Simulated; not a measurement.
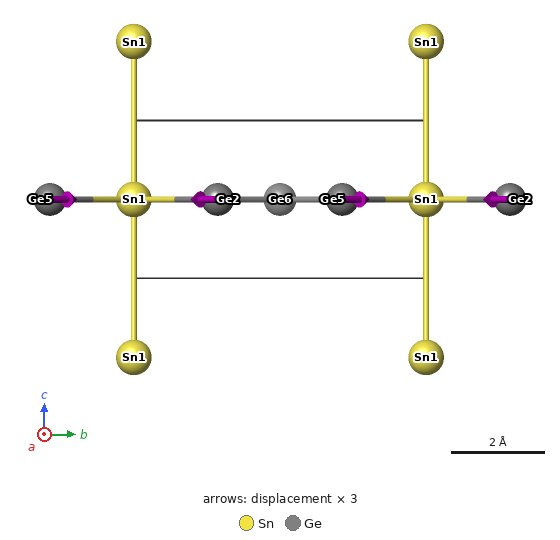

A relaxation of a crystal of SnGe$_{5}$ (a generated structure, set up in P4/mmm) (coarse preliminary run). The starting structure is drawn; purple arrows show the displacements (the part carried along by the change of the cell is left out), magnified 3 times.

Style: ball-and-stick. Shown: the cell of the calculation, along the a axis.

These are results of DFT PBE, scalar-relativistic, plane waves, PAW, not measurements. Settings: plane-wave cutoff 420 eV; k-point mesh 4 × 4 × 6; occupations gaussian; smearing width 0.1 eV; no spin polarisation; cell and atoms relaxed; force threshold 0.04 eV/Å; at most 70 steps.

Q: Atoms of which element are displaced furthest, and by how much?

A: Germanium: up to 0.28 Å, against 0.00 Å for tin.

Q: What did the optimiser do to the structure, and how much energy did it gain?

A: The largest moves relative to the cell, 0.28 Å, are those of Ge atoms. Sn stays in place. Cell: a = b 6.291 → 7.645 Å (+21.5 %), c 3.398 → 2.787 Å (−18.0 %). Volume +21.1 %. Among the contacts that change: Ge–Ge 1.896 → 2.580 Å, Ge–Ge 3.398 → 2.787 Å, Sn–Sn 3.398 → 2.787 Å, Ge–Sn 2.552 → 2.825 Å. The space group stays P4/mmm (No. 123). After 9 accepted moves (12 points after the start) the energy has fallen by 2084 meV per atom. The largest force component goes from 8.3 to 0.0014 eV/Å. Pressure: 46.19 GPa at the start and −0.08 GPa at the end. The line search rejected the trial step at point 7 of the run, counted from 0. The SCF was repeated twice at an unchanged geometry on a basis and grid sized afresh for the cell, which shifted the energy by 35.5 meV per atom at most. The run took 2.6 min on 1 thread of Intel(R) Xeon(R) Platinum 8259CL CPU @ 2.50GHz (Skylake/Cascade Lake), with other jobs on the host, peak memory 0.53 GiB.
